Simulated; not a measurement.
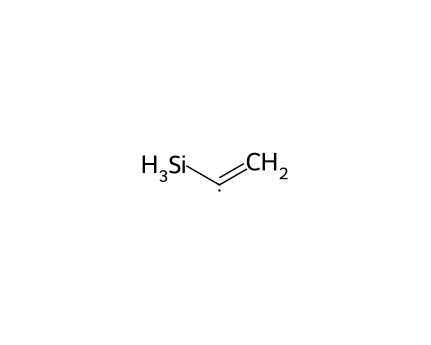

State: neutral, doublet. Computed geometry: PBE0-D4/def2-TZVP optimisation. No frequency run is at hand to confirm it as a minimum. Properties computed with UKS r2SCAN-D4/def2-TZVPP.

Give the dispersion correction at this level.

−2.9 kJ/mol.

Give the ⟨S²⟩ of the determinant at this level.

0.763.

Time and hardware: the r2SCAN-D4/def2-TZVPP run behind this (8 atoms in its input) took 6 s on 2 threads of Arm Neoverse V2. The host was shared, and the program was a development build.
